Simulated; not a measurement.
**Single-point calculation, with input and output: CF4 (charge +1)**

System: CF4, charge +1, multiplicity 2.
Method: B97M-V/cc-pVDZ, UKS.

The geometry is that of the parent species in another charge or spin state. The geometry comes from this level: PBE0-D4/def2-TZVP.

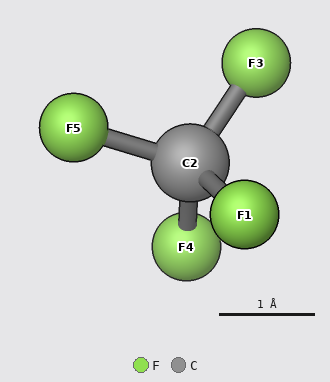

The structure as given in the input (ball-and-stick view, seen at a tilt; atoms are numbered from 1 in the order of the input). Bond lengths as drawn: C–F 1.32 Å.

**Input**
```yaml
crystal:
  periodic: [false, false, false]
  atoms:
    - {symbol: F, position_ang: [-0.850100, 0.025300, 0.989500]}
    - {symbol: C, position_ang: [0.010000, -0.014700, -0.008300]}
    - {symbol: F, position_ang: [1.157500, -0.501300, 0.420100]}
    - {symbol: F, position_ang: [-0.464000, -0.786000, -0.966200]}
    - {symbol: F, position_ang: [0.196600, 1.203000, -0.476700]}
basis:
  gaussian: {orbitals: cc-pVDZ}
total_charge: 1
magnetization: {spin_polarized: true, initial_magnetization: 1}
hamiltonian: {xc: {name: B97M-V}}
```

Run as:
```bash
dft run job.yaml --threads 1 --pin off --max-ram 2610MiB --events-out events.jsonl --progress --plain --runs-dir runs
```

**The program's output**
```
Functional definition: B97M-V
  name "B97M-V"
  parameter cx00 = 1.000
  parameter cx01 = 1.308
  parameter cx02 = 1.901
  parameter cx10 = 0.416
  parameter cx11 = 3.070
  parameter css00 = 1.000
  parameter css02 = -1.855
  parameter css10 = -5.668
  parameter css32 = -20.497
  parameter css42 = -20.364
  parameter cos00 = 1.000
  parameter cos01 = 1.573
  parameter cos03 = -6.298
  parameter cos10 = 2.535
  parameter cos32 = -6.427
  parameter b = 6.0
  parameter c = 0.01
  gx(w, u) = cx00 + cx01*u + cx02*u^2 + (cx10 + cx11*u)*w
  gss(w, u) = css00 + css02*u^2 + css10*w + (css32*w^3 + css42*w^4)*u^2
  gos(w, u) = cos00 + cos01*u + cos03*u^3 + cos10*w + cos32*w^3*u^2
  exchange = spin_sum(e_x_unif_s*gx(b97_w, b97_u_x))
  correlation = spin_sum(e_c_pw_mod_same_spin*gss(b97_w, b97_u_same))
      + integral(e_c_pw_mod_opposite_spin*gos(b97_w_opposite, b97_u_opposite)) + vv10(b, c)
724 factors; their error is unknown
mean field evaluation 1: about -11882.8518 eV, gradient 3.7e1 eV
mean field evaluation 2: about -11868.7766 eV, gradient 7.2e1 eV
mean field evaluation 4: about -11884.3748 eV, gradient 2.4e1 eV
mean field evaluation 8: about -11883.9330 eV, gradient 2.6e1 eV
mean field evaluation 16: about -11886.7515 eV, gradient 8.5e-2 eV
mean field evaluation 32: about -11886.6473 eV, gradient 3.7e0 eV
mean field evaluation 64: about -11885.4198 eV, gradient 5.7e0 eV
mean field -11886.71258964 eV, -436.8286305660 hartree, gradient 3.4e-6 eV, S^2 0.752736; 18 other end points of the search recorded, 0 dependent functions left out
reference -11886.71260454 eV, -436.8286311135 hartree; 21, 20 occupied and 49, 50 virtual orbitals, 724 factors
Total energy: -11886.71260454 eV, -436.8286311135 hartree
```

**Key numbers**

```csv
quantity,value
outcome,converged
total energy,−436.828631 hartree
basis functions,70
⟨S²⟩,0.753
SCF solution under orbital rotations,stable
hardware,"1 thread of Arm Neoverse V1, 24 GiB of memory available, shared host"
wall time,44 s
peak memory,0.24 GiB
```
